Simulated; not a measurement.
**Se: what a guessed cell relaxes into**

The task: take a trial cell of Se to zero force and stress.

Program: an electronic-structure code. Level of theory: DFT PBE, scalar-relativistic, plane waves, PAW. These are calculated values, not measurements.

2 further runs of the same task are left out: 1 that didn't finish, 1 set aside as unsound or not needed.

## Step 1: Starting point

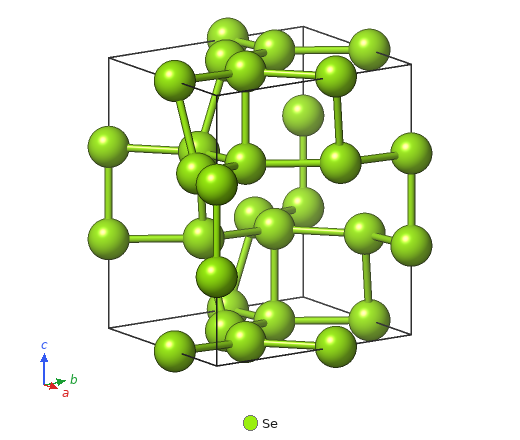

The starting structure, seen slightly off an axis (selenium green). Atoms on the faces are drawn again on the opposite ones. The cell drawn here is the conventional one.

Structure file:

```cif
data_structure
_symmetry_space_group_name_H-M 'P 1'
_symmetry_Int_Tables_number 1
_cell_length_a 5.0330
_cell_length_b 5.0330
_cell_length_c 5.0330
_cell_angle_alpha 100.783
_cell_angle_beta 100.783
_cell_angle_gamma 100.783
_cell_volume 119.73
loop_
_atom_site_label
_atom_site_type_symbol
_atom_site_fract_x
_atom_site_fract_y
_atom_site_fract_z
_atom_site_occupancy
Se1 Se 0.32954 0.32954 0.32954 1
Se2 Se 0.67046 0.67046 0.67046 1
Se3 Se 0.61218 0.38782 0.00000 1
Se4 Se 0.00000 0.61218 0.38782 1
Se5 Se 0.38782 0.00000 0.61218 1
```

Recipe of the guess: 4-connected net of one element (R32, No. 155). The dimensions are guesses.

## Step 2: The guess as it stands, on a coarse mesh

Input file input.yaml:

```yaml
crystal:
  lattice:
    - [3.8775386, 2.23869795, 2.29876272]
    - [-3.8775386, 2.23869795, 2.29876272]
    - [0.0, -4.47739591, 2.29876272]
  atoms:
    - { symbol: Se, position: [0.32954438, 0.32954438, 0.32954438] }
    - { symbol: Se, position: [0.67045562, 0.67045562, 0.67045562] }
    - { symbol: Se, position: [0.61217956, 0.38782044, 0.0] }
    - { symbol: Se, position: [0.0, 0.61217956, 0.38782044] }
    - { symbol: Se, position: [0.38782044, 0.0, 0.61217956] }
basis:
  ecutwfc: 420
kpoints:
  mp_grid: { grid: [6, 6, 6] }
hamiltonian:
  xc: pbe
scf:
  occupations: { method: gaussian, width: 0.1 }
  lower_state_search: "off"
output:
  forces: true
  stress: true
  eigenvalues: true
```

Command:

```
> dft run input.yaml --threads 1 --pin off --max-ram 2560MiB --backend cpu --events-out ev --progress --plain --runs-dir out
```

The program printed, shortened:

```text
Warning: RAYON_NUM_THREADS=1 ignored (pool sized by the plan → 1); use --threads N
[...]
Pseudopotentials: kind: paw
Pseudopotential: Se, paw, valence charge 16, recommended cutoff 420 eV (normal), Se.paw
Functional definition: PBE
[...]
Crystal: 5 atoms, lattice volume = 119.728 Å³
Basis set: ecut = 420 eV, 2365 PW (Γ), exchange–correlation on 72×72×72 points (8 copies of the dense FFT grid, shifted against one another)
Bands: 48, of which v1, the nominal top of the filled ones, is band 40 counted from 1 (39 counted from 0)
Symmetry: 6 space group operations
Space group: R32 (ITA 155), of the structure as read, at distance tolerance 4.9e-5 Å
k-points: 32 of 216 (time reversal used)
[...]
SCF converged after 6 iterations
Free energy (F): -27340.239506 eV
[...]
E sigma→0 (E₀):  -27340.236435 eV
Entropy (-TS):   -0.006142 eV (-1.228 meV/atom)
Fermi energy:    9.823985 eV
[...]
--- Forces (eV/Å), atoms counted from 1 ---
  atom   1  Se    -0.00000000     0.00000000    -3.30410608
  atom   2  Se    -0.00000000    -0.00000000     3.30410608
  atom   3  Se     1.06411335    -0.00000000     0.00000000
  atom   4  Se    -0.53205668     0.92154920     0.00000000
  atom   5  Se    -0.53205668    -0.92154920    -0.00000000
[...]
--- Stress (GPa, compression-positive) ---
       25.854742       0.000000       0.000000
        0.000000      25.854742      -0.000000
        0.000000      -0.000000      32.866765
  P = ⅓ Tr σ = 28.1921 GPa (281.921 kbar)
--- Band table (eV; the first three rows and the last of 32) ---
[...]
```

It took 18 s on 1 thread of Arm Neoverse V1, shared host; peak memory 0.39 GiB.

The probe gives pressure 28.2 GPa, largest force 3.30 eV/Å, gap on this mesh none (metal). A guess like this is first relaxed loosely on the coarse mesh.

(Continued in part 2 of 3.)
